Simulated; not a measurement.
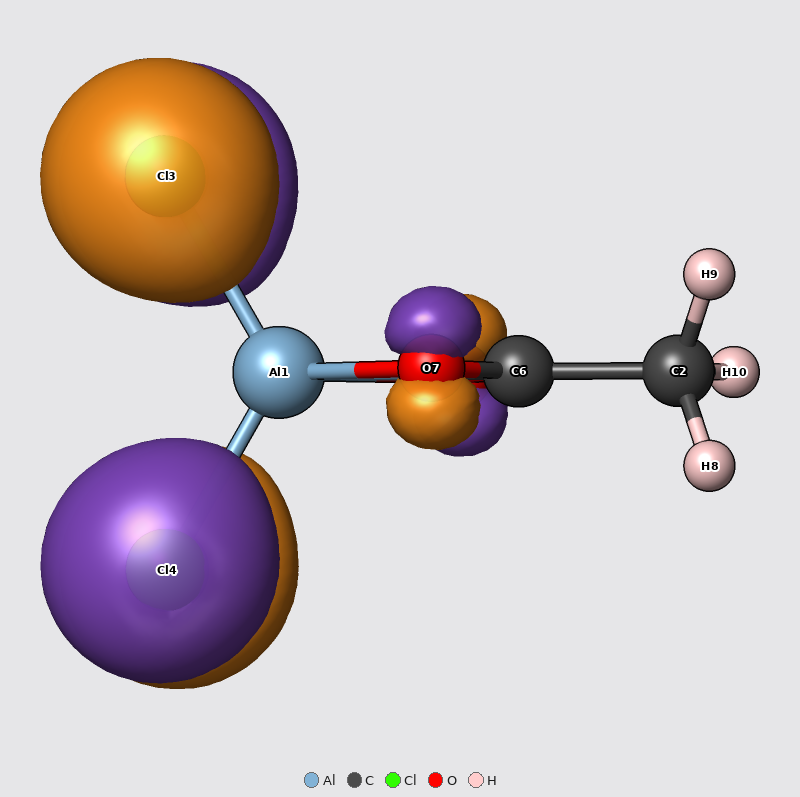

C$_{2}$H$_{3}$AlCl$_{2}$O$_{2}$. The HOMO−1 at ±0.1 Å⁻³ᐟ² (orange and purple are the two phases), seen at an oblique angle.

The product side of a reaction path; geometry: PBE0-D4/def2-TZVP.

All numbers below come from an electronic-structure code, RKS PBE0-D4/def2-TZVPP.

```yaml
atoms:
  - { symbol: Al, position_ang: [-1.4557, 0.2957, -1.1943] }
  - { symbol: C, position_ang: [1.3615, -0.2875, 1.1189] }
  - { symbol: Cl, position_ang: [-1.1752, 0.0803, -3.2472] }
  - { symbol: Cl, position_ang: [-3.3204, 0.8371, -0.4396] }
  - { symbol: O, position_ang: [-0.5617, -0.9922, -0.1640] }
  - { symbol: C, position_ang: [0.2317, -0.0619, 0.1919] }
  - { symbol: O, position_ang: [-0.0123, 1.0872, -0.3046] }
  - { symbol: H, position_ang: [1.2302, 0.3521, 1.9939] }
  - { symbol: H, position_ang: [2.2870, 0.0203, 0.6288] }
  - { symbol: H, position_ang: [1.4150, -1.3312, 1.4161] }
```

What is the character of this orbital?

By Hirshfeld shares it lies mainly on Cl4 (about 45 %) and Cl3 (about 45 %); largely a combination of lone pairs on Cl4 and Cl3. Its energy is −9.12 eV.

The PBE0-D4/def2-TZVPP run behind this (10 atoms in its input) needed 3.5 s (wall time) on 8 threads of Arm Neoverse V1. Launch command: `dft run in.yaml --threads 8 --pin off --events-out ev --progress --plain --max-ram 19148MiB`. The host was shared, and the program was a development build.
